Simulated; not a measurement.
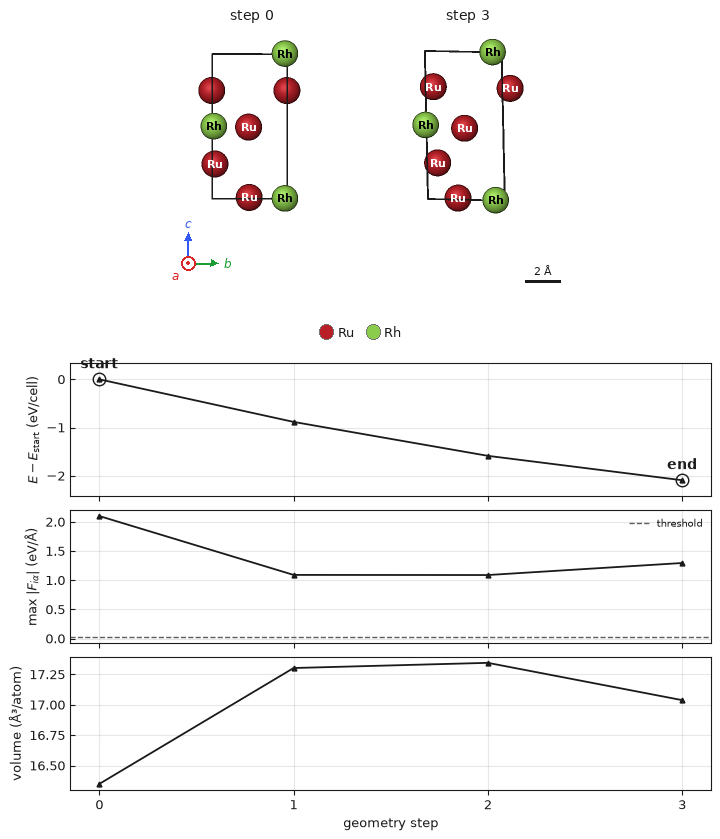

First and last geometry of a relaxation of a crystal of Ru$_{2}$Rh (a generated structure, set up in P1) (coarse preliminary run), with the history of the run. A spheres-only model of the cell of the calculation, seen along the a axis.

The calculation used an electronic-structure code, DFT PBE, scalar-relativistic, plane waves, PAW.

Input
```yaml
crystal:
  lattice:
    - [-0.0059916956, -0.0165245401, -2.6423770879]
    - [0.0011856066, -4.3890186282, -0.0277151613]
    - [-8.4587189613, 0.0023712132, -0.0200986906]
  atoms:
    - { symbol: Ru, position: [0.5070706891, 0.4930265701, 1.0098350087] }
    - { symbol: Ru, position: [0.4780100589, 0.4849572578, 0.4956287448] }
    - { symbol: Ru, position: [0.5368326122, 0.9945902568, 0.7481250476] }
    - { symbol: Ru, position: [0.5336887379, 1.0373151698, 0.2408116147] }
    - { symbol: Rh, position: [-0.0179641255, 1.0217599353, 0.5018789777] }
    - { symbol: Rh, position: [-0.0376379727, -0.0316491898, 0.0037206065] }
basis:
  ecutwfc: 420
kpoints:
  mp_grid: { grid: [8, 6, 4] }
hamiltonian:
  xc: pbe
scf:
  occupations: { method: gaussian, width: 0.2 }
  lower_state_search: "off"
output:
  forces: true
  stress: true
  eigenvalues: true
relax:
  adjacent_minimum: "off"
  f_tol: 0.025
  max_steps: 60
  cell: { stress_tol: 0.25 }
```

Run as
```bash
dft run input.yaml --threads 1 --pin off --max-ram 2560MiB --backend cpu --events-out ev --progress --plain --runs-dir out
```

What do the curves and the structures tell?

The run was cut off at its time limit before the relaxation converged, so the last structure is only a point on the way. The atom that moves furthest relative to the cell is Ru3 (0.49 Å roughly along [−1 3 0]). By element the largest moves are Ru 0.49 Å, Rh 0.39 Å. The volume changes by +4.2 %, with a 2.642 → 2.638 Å (−0.2 %), b 4.389 → 4.485 Å (+2.2 %), c 8.459 → 8.648 Å (+2.2 %), α 90.0° → 92.5°, β 89.7° → 90.0°, γ 89.3° → 90.1°. Near-neighbour distances that change, for instance: Ru1–Ru3 3.112 → 2.488 Å, Ru1–Ru4 2.797 → 2.374 Å, Ru4–Rh6 2.317 → 2.671 Å, Ru2–Ru4 2.918 → 2.564 Å. New bonds form, among them: Ru1–Ru3 (3.11 → 2.49 Å). Among the angles between lasting bonds that change: Rh5–Ru3–Rh6 174.4° → 148.3°, Rh5–Ru3–Rh6 172.4° → 148.1°, Rh5–Ru3–Rh6 123.1° → 112.3°. The space group stays P1 (No. 1). After 3 geometry steps the energy has fallen by 2.092 eV per cell of the calculation. The largest force component goes from 2.1 to 1.3 eV/Å. The pressure goes from 11.61 to −1.83 GPa.

| step | E − E(0), meV/atom | largest force component, eV/Å | pressure, GPa | volume, Å³/atom |
| --- | --- | --- | --- | --- |
| 0 | 0.00 | 2.1003 | 11.61 | 16.349 |
| 1 | -147.16 | 1.0912 | -3.62 | 17.302 |
| 2 | -264.44 | 1.0891 | -5.08 | 17.345 |
| 3 | -348.74 | 1.2953 | -1.83 | 17.038 |

The PBE cell relaxation behind this (6 atoms in its input) was stopped at its time limit after 8.7 min of wall time on one thread of AMD EPYC (Zen 3), with a peak memory of 0.67 GiB. The host was shared, and the program was a development build.
